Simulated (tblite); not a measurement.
**C₃H₈Cl₂OSi₂: geometry relaxation (part 1 of 2)**

- system: C₃H₈Cl₂OSi₂
- method: GFN2-xTB geometry optimisation, gas phase (tblite 0.8.0)

It belongs to a series of runs on one base structure; here: SiH2 inserted into a O-Si bond.

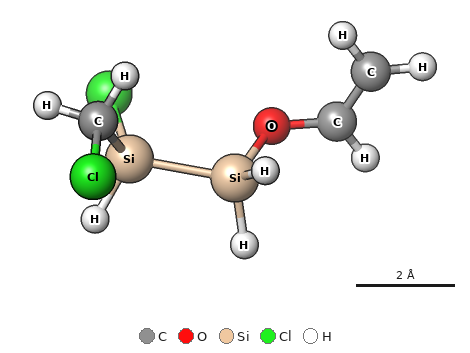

*The input geometry (ball-and-stick view, seen at a tilt).*

**Results in brief**

| quantity | value |
| --- | --- |
| outcome | converged |
| total energy | −739.6642 eV |
| hardware | 1 CPU thread, shared host |
| wall time | 4.2 s |
| peak memory | 0.18 GiB |

**Input file**
```
{"job": {"kind": "relax", "xc": "GFN2-xTB", "basis": "xTB"}, "charge": 0, "multiplicity": 1}
C      3.356700     0.685400     0.155300
C      2.666000    -0.387600    -0.230400
O      1.331400    -0.308900    -0.485900
Si     0.079200    -0.898000     0.558400
Si    -1.876000    -0.371300    -0.321700
Cl    -1.539000     0.419100    -2.249400
C     -2.814300     0.911500     0.614100
Cl    -3.538500     0.271700     2.108200
H      2.778900     1.609000     0.233900
H      4.410400     0.659500     0.381800
H      3.246800    -1.310100    -0.296200
H      0.183500    -2.385200     0.532400
H      0.283900    -0.376500     1.919500
H     -2.687200    -1.566300    -0.431800
H     -2.219400     1.833700     0.793000
H     -3.670100     1.223100    -0.025100
```

The first line tells a small driver script what to run in tblite; the rest is the geometry in Å.

Launch command:
```bash
OMP_NUM_THREADS=1 python <driver script> task.json out
```

**The program's output**
```
step      E/eV     max force
  0    -738.95786    2.886
  1    -739.23103    1.309
  2    -739.33795    1.082
  3    -739.38796    0.565
  4    -739.43202    0.602
  5    -739.45866    0.452
  6    -739.47638    0.322
  7    -739.48861    0.295
  8    -739.50112    0.306
  9    -739.51448    0.303
 10    -739.52665    0.267
 11    -739.53449    0.200
 12    -739.53919    0.162
 13    -739.54290    0.158
 14    -739.54621    0.158
 15    -739.54888    0.135
 16    -739.55079    0.136
 17    -739.55216    0.117
 18    -739.55342    0.091
 19    -739.55501    0.119
 20    -739.55719    0.154
 21    -739.55983    0.184
 22    -739.56221    0.170
 23    -739.56392    0.120
 24    -739.56529    0.104
 25    -739.56682    0.120
 26    -739.56876    0.122
 27    -739.57091    0.121
 28    -739.57284    0.103
 29    -739.57439    0.106
 30    -739.57561    0.092
 31    -739.57651    0.061
 32    -739.57715    0.055
 33    -739.57768    0.066
 34    -739.57820    0.069
 35    -739.57877    0.068
 36    -739.57928    0.052
 37    -739.57963    0.052
 38    -739.57986    0.041
 39    -739.58007    0.041
 40    -739.58027    0.046
 41    -739.58043    0.033
 42    -739.58057    0.030
 43    -739.58072    0.034
 44    -739.58096    0.040
 45    -739.58128    0.047
 46    -739.58156    0.036
 47    -739.58172    0.024
 48    -739.58180    0.022
 49    -739.58189    0.026
 50    -739.58203    0.040
 51    -739.58219    0.041
 52    -739.58233    0.028
 53    -739.58243    0.024
 54    -739.58255    0.032
 55    -739.58271    0.039
 56    -739.58289    0.036
 57    -739.58306    0.033
 58    -739.58322    0.037
 59    -739.58344    0.050
 60    -739.58374    0.067
 61    -739.58404    0.057
 62    -739.58424    0.028
 63    -739.58437    0.032
 64    -739.58453    0.043
 65    -739.58473    0.051
 66    -739.58494    0.045
 67    -739.58510    0.033
 68    -739.58525    0.035
 69    -739.58545    0.051
 70    -739.58579    0.064
 71    -739.58622    0.065
 72    -739.58659    0.046
 73    -739.58691    0.039
 74    -739.58724    0.055
 75    -739.58760    0.069
 76    -739.58799    0.060
 77    -739.58830    0.039
 78    -739.58852    0.041
 79    -739.58873    0.041
 80    -739.58898    0.035
 81    -739.58926    0.036
 82    -739.58956    0.043
 83    -739.58997    0.055
 84    -739.59041    0.057
 85    -739.59080    0.043
 86    -739.59108    0.042
 87    -739.59137    0.051
 88    -739.59176    0.054
 89    -739.59230    0.078
 90    -739.59282    0.065
 91    -739.59338    0.059
 92    -739.59401    0.063
 93    -739.59492    0.087
 94    -739.59616    0.154
 95    -739.59160    0.321
 96    -739.59786    0.085
 97    -739.59868    0.089
 98    -739.60012    0.113
 99    -739.60065    0.063
100    -739.60162    0.063
101    -739.60328    0.108
102    -739.60472    0.072
103    -739.60576    0.084
104    -739.60613    0.086
105    -739.60653    0.047
106    -739.60685    0.042
107    -739.60729    0.061
108    -739.60815    0.087
109    -739.60926    0.089
110    -739.61015    0.060
111    -739.60993    0.148
112    -739.61064    0.072
113    -739.61086    0.064
114    -739.61111    0.040
115    -739.61177    0.045
116    -739.61205    0.035
117    -739.61231    0.031
118    -739.61246    0.023
119    -739.61262    0.026
120    -739.61282    0.039
121    -739.61314    0.052
122    -739.61364    0.067
123    -739.61434    0.074
124    -739.61517    0.076
125    -739.61605    0.070
126    -739.61691    0.064
127    -739.61791    0.076
128    -739.61632    0.290
129    -739.61992    0.109
130    -739.62095    0.078
131    -739.61390    0.475
132    -739.62265    0.062
133    -739.62333    0.056
134    -739.62396    0.161
135    -739.62485    0.050
136    -739.62523    0.045
137    -739.62640    0.067
138    -739.62675    0.067
139    -739.62713    0.065
140    -739.62819    0.067
141    -739.62887    0.057
142    -739.62969    0.086
143    -739.63036    0.086
144    -739.63092    0.081
145    -739.63146    0.077
146    -739.63209    0.071
147    -739.63263    0.058
148    -739.63298    0.056
149    -739.63326    0.060
150    -739.63363    0.061
151    -739.63398    0.059
152    -739.63424    0.045
153    -739.63442    0.040
154    -739.63456    0.037
155    -739.63471    0.031
156    -739.63486    0.037
157    -739.63500    0.029
158    -739.63514    0.034
159    -739.63533    0.035
160    -739.63567    0.059
161    -739.63612    0.074
162    -739.63696    0.082
163    -739.63817    0.097
164    -739.63862    0.155
165    -739.64028    0.142
166    -739.64147    0.135
167    -739.64265    0.124
168    -739.64407    0.097
169    -739.64532    0.359
170    -739.64741    0.113
171    -739.64870    0.064
172    -739.64908    0.224
173    -739.64978    0.084
174    -739.65023    0.036
175    -739.65076    0.037
176    -739.65128    0.053
177    -739.65183    0.060
178    -739.65231    0.054
179    -739.65204    0.142
180    -739.65292    0.075
181    -739.65317    0.039
182    -739.65376    0.065
183    -739.65432    0.084
184    -739.65470    0.071
185    -739.65548    0.051
186    -739.65510    0.142
187    -739.65641    0.070
188    -739.65680    0.057
189    -739.65584    0.155
190    -739.65756    0.067
191    -739.65788    0.055
192    -739.65772    0.123
193    -739.65861    0.035
194    -739.65884    0.030
195    -739.65919    0.050
196    -739.65949    0.034
197    -739.65967    0.026
198    -739.66002    0.046
199    -739.66021    0.038
200    -739.66044    0.037
201    -739.66059    0.055
202    -739.66078    0.040
203    -739.66100    0.035
204    -739.66124    0.042
205    -739.66139    0.039
206    -739.66153    0.037
207    -739.66169    0.033
208    -739.66178    0.054
209    -739.66192    0.032
210    -739.66205    0.032
211    -739.66217    0.029
212    -739.66232    0.027
213    -739.66244    0.023
214    -739.66258    0.028
215    -739.66270    0.027
216    -739.66275    0.046
217    -739.66288    0.022
218    -739.66297    0.015
219    -739.66312    0.026
220    -739.66327    0.041
221    -739.66343    0.027
222    -739.66357    0.027
223    -739.66368    0.024
224    -739.66381    0.039
225    -739.66396    0.036
226    -739.66406    0.027
227    -739.66412    0.015
228    -739.66417    0.014
229    -739.66419    0.011
230    -739.66420    0.012
231    -739.66421    0.010
232    -739.66422    0.010
```

**Trajectory as extended XYZ (Å, eV, eV/Å), 14 of the 233 frames kept, from step=0 to step=232**
```
16
Properties=species:S:1:pos:R:3:forces:R:3 step=0 energy=-738.95786
C     3.3567    0.6854    0.1553   -0.9730   0.0900  -0.1840
C     2.6660   -0.3876   -0.2304    0.8380   0.7490   0.5060
O     1.3314   -0.3089   -0.4859   -0.9450  -1.1500   1.3370
Si    0.0792   -0.8980    0.5584    2.8390  -0.1830  -0.4850
Si   -1.8760   -0.3713   -0.3217    0.2160  -0.0990  -2.2390
Cl   -1.5390    0.4191   -2.2494   -0.4030  -0.3170   0.8440
C    -2.8143    0.9115    0.6141   -1.1190   1.6210  -0.2930
Cl   -3.5385    0.2717    2.1082    0.2420   0.1310   0.0500
H     2.7789    1.6090    0.2339    0.6150  -0.1690   0.1220
H     4.4104    0.6595    0.3818   -0.2670   0.0830  -0.1520
H     3.2468   -1.3101   -0.2962   -0.8720  -0.2370  -0.2550
H     0.1835   -2.3852    0.5324    0.1550   0.3470   0.2110
H     0.2839   -0.3765    1.9195    0.1440  -0.1300  -0.1050
H    -2.6872   -1.5663   -0.4318   -0.3620  -0.1670  -0.1260
H    -2.2194    1.8337    0.7930   -0.4340  -0.5850   0.3030
H    -3.6701    1.2231   -0.0251    0.3250   0.0150   0.4670
16
Properties=species:S:1:pos:R:3:forces:R:3 step=18 energy=-739.55342
C     3.3356    0.7179    0.1511    0.0020  -0.0310   0.0030
C     2.6633   -0.3689   -0.1746   -0.0190   0.0030  -0.0200
O     1.3188   -0.3781   -0.3542    0.0100  -0.0150   0.0070
Si    0.1448   -0.9779    0.5966   -0.0310   0.0260   0.0400
Si   -1.8293   -0.3566   -0.4383    0.0570  -0.0230  -0.0250
Cl   -1.6934    0.4240   -2.3022    0.0290   0.0150  -0.0200
C    -2.8351    0.9588    0.5400    0.0110  -0.0160  -0.0030
Cl   -3.4246    0.2302    2.0557    0.0470  -0.0320   0.0690
H     2.8296    1.6555    0.3105    0.0700  -0.0410  -0.0090
H     4.4036    0.6859    0.2652   -0.0410   0.0610  -0.0210
H     3.1433   -1.3309   -0.3251   -0.0470   0.0460  -0.0160
H     0.3083   -2.4358    0.7090   -0.0330  -0.0030  -0.0070
H     0.3540   -0.4512    1.9495   -0.0730   0.0140   0.0520
H    -2.7447   -1.4980   -0.5502   -0.0060  -0.0070  -0.0090
H    -2.2611    1.8398    0.8177    0.0470   0.0080   0.0270
H    -3.7206    1.2942    0.0054   -0.0230  -0.0050  -0.0700
16
Properties=species:S:1:pos:R:3:forces:R:3 step=36 energy=-739.57928
C     3.3384    0.7246    0.1222   -0.0040   0.0190  -0.0460
C     2.6271   -0.3488   -0.1648    0.0090  -0.0100   0.0140
O     1.2761   -0.3414   -0.2319    0.0260  -0.0060   0.0050
Si    0.0906   -0.9786    0.6732   -0.0240   0.0370  -0.0270
Si   -1.8062   -0.3662   -0.4905   -0.0050  -0.0120  -0.0070
Cl   -1.6038    0.4537   -2.3319    0.0180  -0.0020   0.0190
C    -2.7885    0.9350    0.5256   -0.0050  -0.0110   0.0000
Cl   -3.2662    0.1735    2.0655   -0.0050  -0.0090   0.0440
H     2.8575    1.6625    0.3405    0.0260  -0.0090   0.0100
H     4.4125    0.6998    0.1262   -0.0450  -0.0160   0.0070
H     3.0787   -1.3101   -0.3856   -0.0100   0.0120   0.0080
H     0.2493   -2.4341    0.7912    0.0210  -0.0240   0.0020
H     0.1756   -0.4460    2.0370    0.0130   0.0020   0.0240
H    -2.7349   -1.4922   -0.6495   -0.0070   0.0200  -0.0210
H    -2.2057    1.8170    0.7850   -0.0100   0.0070  -0.0120
H    -3.7082    1.2602    0.0440    0.0030   0.0030  -0.0200
16
Properties=species:S:1:pos:R:3:forces:R:3 step=54 energy=-739.58255
C     3.3411    0.7249    0.1010    0.0070   0.0110  -0.0070
C     2.6144   -0.3446   -0.1600    0.0020   0.0020  -0.0030
O     1.2634   -0.3240   -0.2095    0.0030  -0.0170   0.0120
Si    0.0854   -0.9833    0.6910   -0.0130   0.0180  -0.0080
Si   -1.8057   -0.3740   -0.4852   -0.0100  -0.0130  -0.0060
Cl   -1.5316    0.4825   -2.2999    0.0020   0.0160  -0.0060
C    -2.7989    0.9200    0.5296   -0.0050   0.0140  -0.0240
Cl   -3.2521    0.1868    2.0913    0.0030  -0.0040   0.0100
H     2.8807    1.6724    0.3202   -0.0060  -0.0120  -0.0040
H     4.4137    0.6841    0.0961   -0.0040  -0.0170  -0.0080
H     3.0528   -1.3127   -0.3773    0.0000   0.0110   0.0140
H     0.2678   -2.4372    0.8050    0.0070  -0.0080  -0.0060
H     0.1674   -0.4524    2.0564    0.0040  -0.0040   0.0140
H    -2.7525   -1.4740   -0.7107    0.0290   0.0040   0.0130
H    -2.2273    1.8174    0.7601   -0.0070   0.0010   0.0140
H    -3.7261    1.2230    0.0478   -0.0120  -0.0030  -0.0040
16
Properties=species:S:1:pos:R:3:forces:R:3 step=71 energy=-739.58622
C     3.3628    0.7157    0.0420    0.0130  -0.0170   0.0040
C     2.6075   -0.3513   -0.1346    0.0090   0.0060   0.0300
O     1.2585   -0.2991   -0.1443    0.0080   0.0200  -0.0120
Si    0.0821   -0.9843    0.7355   -0.0320   0.0070   0.0040
Si   -1.7781   -0.3353   -0.4696    0.0360   0.0320  -0.0430
Cl   -1.4453    0.5933   -2.2422   -0.0040  -0.0070   0.0220
C    -2.8489    0.9116    0.5234   -0.0020  -0.0340   0.0280
Cl   -3.2452    0.1841    2.1050    0.0030   0.0070   0.0030
H     2.9288    1.6831    0.2213   -0.0060   0.0050  -0.0170
H     4.4325    0.6460    0.0112    0.0360   0.0040  -0.0090
H     3.0178   -1.3409   -0.3010    0.0150   0.0040   0.0010
H     0.2711   -2.4419    0.7920   -0.0150   0.0040   0.0080
H     0.1616   -0.5051    2.1208   -0.0010  -0.0090  -0.0140
H    -2.6752   -1.4527   -0.7754   -0.0470  -0.0350   0.0000
H    -2.3386    1.8509    0.7288   -0.0150  -0.0010   0.0170
H    -3.7988    1.1350    0.0430    0.0020   0.0140  -0.0190
16
Properties=species:S:1:pos:R:3:forces:R:3 step=89 energy=-739.59230
C     3.4336    0.6994   -0.0446   -0.0500  -0.0600   0.0000
C     2.6374   -0.3548   -0.0656    0.0360   0.0520   0.0210
O     1.2908   -0.2528   -0.0481    0.0150   0.0010   0.0090
Si    0.0781   -0.9662    0.7597   -0.0210   0.0270   0.0010
Si   -1.7618   -0.2862   -0.4642    0.0110   0.0320  -0.0140
Cl   -1.3940    0.7384   -2.1755   -0.0040  -0.0150   0.0080
C    -2.9224    0.8787    0.5283    0.0030   0.0060   0.0230
Cl   -3.2783    0.1382    2.1129    0.0020  -0.0040  -0.0060
H     3.0359    1.6966    0.0276    0.0040  -0.0170  -0.0300
H     4.4999    0.5892   -0.1023   -0.0150  -0.0060   0.0130
H     3.0159   -1.3701   -0.1185   -0.0190   0.0160  -0.0010
H     0.2287   -2.4298    0.7529    0.0240   0.0090   0.0030
H     0.1309   -0.5526    2.1673   -0.0080  -0.0030  -0.0270
H    -2.6330   -1.4052   -0.8412   -0.0010  -0.0390  -0.0260
H    -2.4871    1.8558    0.7297    0.0030   0.0010   0.0250
H    -3.8822    1.0304    0.0375    0.0190   0.0010   0.0000
```

Hardware used: one thread of Arm Neoverse N1. The machine was shared with other jobs.
